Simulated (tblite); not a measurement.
## C2H6GeS: molecular dynamics (part 2 of 2)

The same run, continued: C2H6GeS; GFN2-xTB, R-SCC (tblite 0.8.0). The starting geometry was optimised with GFN2-xTB.

Geometry of the input (Å):
```
C  -0.9524  0.6584  0.0852
C  -0.2520  -0.6375  0.4972
Ge 1.6913  -0.3042  1.0928
S  2.5837  -0.0506  -0.9527
H  -1.9868  0.4724  -0.2027
H  -0.9547  1.3706  0.9107
H  -0.4452  1.1258  -0.7597
H  -0.7962  -1.0829  1.3358
H  -0.2969  -1.3592  -0.3253
H  1.4921  -0.2441  -1.6784
```

## Trajectory as extended XYZ, continued
```
10
Properties=species:S:1:pos:R:3:forces:R:3 step=210 time_fs=105.0 energy=-341.12464 temperature=314.8
C    -0.9069    0.3571   -0.4995   -0.8838  -0.2981   1.4035
C    -0.2915   -0.0865    0.8904   -0.8183  -0.7313  -1.7161
Ge    1.7540   -0.4762    1.1086   -0.6441   0.1605  -0.1657
S     2.4569    0.2053   -0.9020   -0.2000   0.1417  -0.2726
H    -2.0266    0.3886   -0.4038    0.8358  -0.1991   0.0358
H    -0.6572    1.3760   -0.7709    0.5066  -0.1341  -0.2544
H    -0.6845   -0.4129   -1.2350    0.1630   0.4108  -0.1903
H    -0.6301    0.5835    1.6428    0.0087   0.9047   0.6977
H    -0.8848   -0.9987    1.1105    0.6573  -0.0655   0.1126
H     1.3384    0.6240   -1.5305    0.3748  -0.1896   0.3496
10
Properties=species:S:1:pos:R:3:forces:R:3 step=230 time_fs=115.0 energy=-341.10954 temperature=308.2
C    -0.9519    0.2905   -0.4780   -0.8580  -0.4008   0.1698
C    -0.3768   -0.0069    0.9085    2.0516   0.0194  -0.4850
Ge    1.7538   -0.4896    1.0969   -0.8473   0.2967  -0.2078
S     2.5007    0.2208   -0.9013   -0.1724   0.0187   0.1172
H    -2.0521    0.2297   -0.3584    0.4353   0.1920  -0.4204
H    -0.6805    1.2789   -0.8108   -0.0885   0.5677   0.2093
H    -0.6717   -0.3391   -1.3381    0.0223  -0.4012   0.7384
H    -0.5172    0.8642    1.5515   -0.1395  -0.0500   0.0394
H    -0.7806   -0.8732    1.4113   -0.5727  -0.2178  -0.0962
H     1.3358    0.7183   -1.2960    0.1691  -0.0248  -0.0647
10
Properties=species:S:1:pos:R:3:forces:R:3 step=250 time_fs=125.0 energy=-341.06126 temperature=277.4
C    -1.0187    0.2317   -0.4350    0.7304  -0.8796  -0.5050
C    -0.3505    0.0575    0.9108    0.4459   0.9836   0.9502
Ge    1.7422   -0.4996    1.0826   -0.8534   0.1944  -0.1339
S     2.5424    0.2363   -0.8963    0.2362  -0.2437   0.3525
H    -2.1022    0.1497   -0.5075    0.0486  -0.1827   0.5062
H    -0.7682    1.2234   -0.7418    0.1846   0.5134  -0.8446
H    -0.5728   -0.5464   -1.0907   -0.4501   0.6107  -0.1495
H    -0.4450    1.0392    1.4632    0.2133  -0.7378  -0.2049
H    -0.8975   -0.6445    1.5155   -0.1472  -0.5483   0.3503
H     1.4080    0.8172   -1.1454   -0.4083   0.2899  -0.3214
10
Properties=species:S:1:pos:R:3:forces:R:3 step=270 time_fs=135.0 energy=-341.14652 temperature=349.3
C    -1.0384    0.1757   -0.4212    0.9805  -0.9200   0.1640
C    -0.2951    0.1198    0.9619    0.1966   1.4001  -0.8018
Ge    1.7197   -0.5073    1.0664   -0.4289   0.0208  -0.0252
S     2.5790    0.2515   -0.8841   -0.2900   0.0666   0.1877
H    -2.0967    0.0106   -0.2919   -0.2540   0.0866   0.1047
H    -0.8952    1.0676   -1.0041    0.1200   0.6025   0.1732
H    -0.6668   -0.6367   -1.0864   -0.1938   0.2207   0.5197
H    -0.2927    1.1390    1.4865   -0.1198  -0.9866  -0.7242
H    -0.8992   -0.5129    1.5831   -0.0611  -0.4582   0.4981
H     1.5090    0.9713   -1.1876    0.0505  -0.0325  -0.0963
10
Properties=species:S:1:pos:R:3:forces:R:3 step=290 time_fs=145.0 energy=-341.14002 temperature=349.9
C    -1.0229    0.1031   -0.3833    0.4076  -0.3041   0.9431
C    -0.2421    0.1883    0.9598    0.7961   0.7249  -0.4720
Ge    1.6915   -0.5148    1.0493    0.2332   0.0738  -0.2189
S     2.6078    0.2682   -0.8660   -0.4505   0.3442  -0.0750
H    -2.0276   -0.0081   -0.0553   -1.1448  -0.0403  -0.1986
H    -0.9623    1.0012   -0.9828    0.2982   0.0231  -0.0641
H    -0.7764   -0.7872   -0.9769    0.1973   0.3428   0.1693
H    -0.2440    1.2434    1.3591   -0.1891  -0.9038  -0.3103
H    -0.6853   -0.4607    1.7153   -0.4464   0.1444  -0.0150
H     1.6513    1.1063   -1.3273    0.2984  -0.4050   0.2416
10
Properties=species:S:1:pos:R:3:forces:R:3 step=320 time_fs=160.0 energy=-341.04518 temperature=285.6
C    -1.0358    0.0033   -0.2501    0.1329  -0.6360  -1.7858
C    -0.1512    0.2821    0.9361   -0.8818   1.1803   0.4264
Ge    1.6565   -0.5257    1.0183    0.9100  -0.2338  -0.1683
S     2.6473    0.2955   -0.8344   -0.2611   0.2815  -0.1976
H    -2.1346   -0.0384   -0.0671    0.9646   0.2898  -0.0558
H    -0.7635    0.6969   -1.0452   -0.6185   0.6312   0.0691
H    -0.7390   -0.9235   -0.7835   -0.3438  -0.2553   0.7413
H    -0.1907    1.3830    1.1562    0.2248  -0.6755  -0.1245
H    -0.6321   -0.1759    1.7816   -0.3176  -0.2493   0.7877
H     1.7518    1.1390   -1.3900    0.1905  -0.3329   0.3074
10
Properties=species:S:1:pos:R:3:forces:R:3 step=340 time_fs=170.0 energy=-341.06553 temperature=306.2
C    -1.0141   -0.0633   -0.2658   -0.9996  -0.4055   2.2469
C    -0.1796    0.3625    0.9921    1.0712   1.1099  -1.5997
Ge    1.6459   -0.5363    0.9950    0.5433  -0.4566   0.2423
S     2.6750    0.3144   -0.8135   -0.3718   0.2419  -0.1351
H    -2.0707    0.0562    0.0484    0.2469  -0.1347  -0.3394
H    -0.9116    0.5592   -1.1328    0.6025  -0.1380  -0.3252
H    -0.8700   -1.1619   -0.4030    0.0380   0.9379  -0.4469
H     0.0479    1.4725    1.0439   -0.6826  -0.9150  -0.1498
H    -0.6310    0.0724    1.9149   -0.6309  -0.1081   0.4109
H     1.6894    1.0858   -1.2848    0.1830  -0.1318   0.0960
10
Properties=species:S:1:pos:R:3:forces:R:3 step=360 time_fs=180.0 energy=-341.18214 temperature=401.3
C    -1.0278   -0.1136   -0.1798    0.5722  -0.7667  -0.3650
C    -0.1839    0.4486    0.9858    0.0227   1.0944  -1.1100
Ge    1.6420   -0.5527    0.9749   -0.1636  -0.1538   0.5327
S     2.6965    0.3369   -0.7943    0.1509  -0.1638   0.1160
H    -2.0641    0.1283   -0.0308   -0.4367   0.0119  -0.0545
H    -0.7204    0.2688   -1.1592    0.0266   0.1677   0.2249
H    -0.9305   -1.2285   -0.2876   -0.1305   0.7762   0.4065
H    -0.0868    1.5728    0.8367    0.0514  -1.0451   0.0828
H    -0.7906    0.3547    1.8778    0.2621  -0.3108   0.4089
H     1.6563    1.0265   -1.1596   -0.3551   0.3899  -0.2423
10
Properties=species:S:1:pos:R:3:forces:R:3 step=380 time_fs=190.0 energy=-341.16189 temperature=390.5
C    -1.0398   -0.1615   -0.1024    0.9993  -1.2387  -0.4441
C    -0.1928    0.5445    0.9276    0.3107  -0.1323   0.7310
Ge    1.6364   -0.5712    0.9611   -0.4931   0.3767   0.2323
S     2.7113    0.3623   -0.7755   -0.1636   0.0079   0.0206
H    -2.0430    0.1648   -0.2049   -0.8969   0.4021   0.1893
H    -0.5237    0.0474   -1.0352   -0.2196  -0.3076  -0.5510
H    -1.0460   -1.2744    0.0455   -0.0203   0.7978  -0.0579
H    -0.1418    1.6080    0.6309    0.1617  -0.3234   0.4481
H    -0.6529    0.4444    1.9356    0.2620   0.2837  -0.4664
H     1.6591    1.0807   -1.1276    0.0598   0.1338  -0.1020
10
Properties=species:S:1:pos:R:3:forces:R:3 step=400 time_fs=200.0 energy=-341.12251 temperature=365.2
C    -1.0387   -0.2273   -0.0737    0.5302   0.4959   0.8415
C    -0.1632    0.6108    0.8877    1.2196  -1.2650   0.6744
Ge    1.6246   -0.5851    0.9502   -0.4473   0.6323  -0.0490
S     2.7202    0.3889   -0.7566   -0.4125   0.2839  -0.1696
H    -1.9748    0.2486   -0.2029   -1.0925   0.4858  -0.2202
H    -0.5986   -0.3526   -1.0717    0.1251  -0.0795   0.4279
H    -1.2256   -1.1748    0.4191    0.0737  -0.3532  -0.2760
H    -0.0282    1.6428    0.6190   -0.0016   0.3419  -0.4568
H    -0.4750    0.6249    1.9651   -0.3931  -0.2305  -0.9686
H     1.7498    1.2337   -1.1709    0.3984  -0.3116   0.1965
```

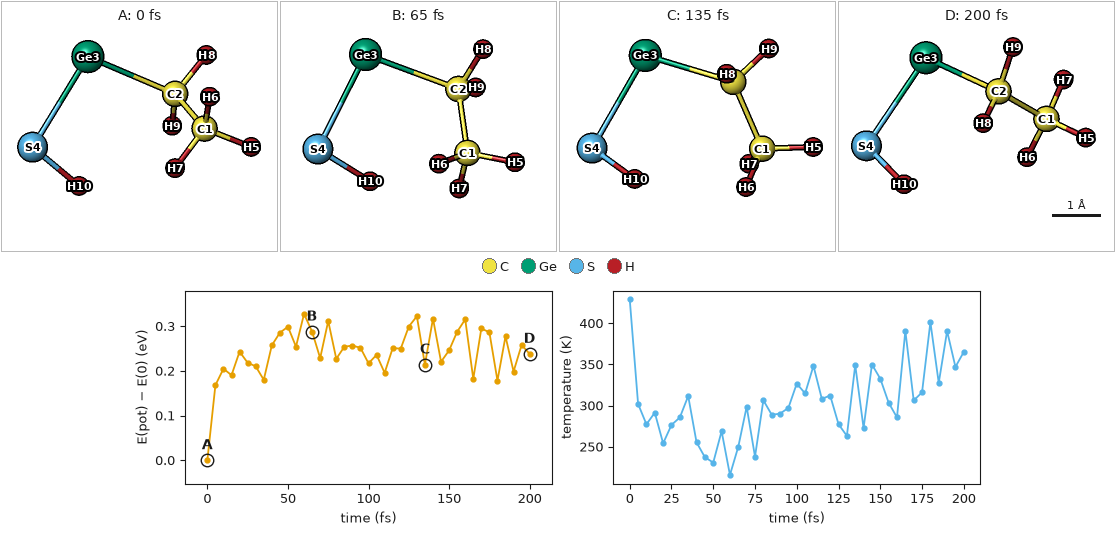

Figure 1. Frames of the molecular dynamics (ball-and-stick, seen at a tilt) above the curves, on which the letters mark them. The trajectory kept here has 41 frames over 200 fs. The temperature starts at 429 K, ranges from 216 to 429 K and averages 328 K over the second half. The potential energy ends 0.238 eV above its first value. After an unweighted best fit of the last frame on the first, the root-mean-square displacement is 1.41 Å, and H10 has moved furthest (2.68 Å).

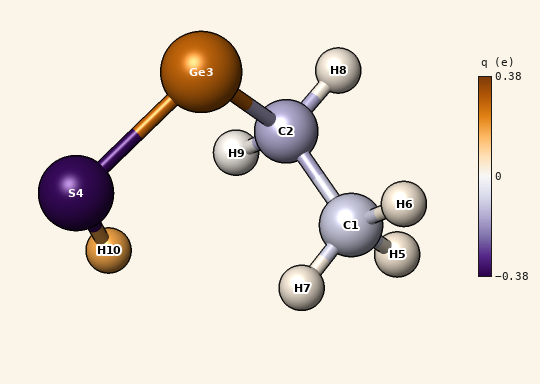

Figure 2. Mulliken charges, as the colour of each atom (ball-and-stick view, seen at a tilt; atoms are numbered from 1 in the order of the input). By element: C −0.15 to −0.09, Ge +0.28, S −0.36 and H +0.01 to +0.18 e.

## Results in brief

| quantity | value |
| --- | --- |
| outcome | finished |
| mean temperature over the second half | 328 K |
| trajectory | 41 frames kept, 200 fs |
| potential energy (last step) | −12.536021 hartree |
| largest force (last step) | 1.882 eV/Å |
| dipole moment (last step) | 2.71 D |
| wall time | 2.2 s |
| peak memory | 0.11 GiB |

So short a trajectory is not equilibrated.

Hardware: one thread of Arm Neoverse V1. The host was shared with other jobs.
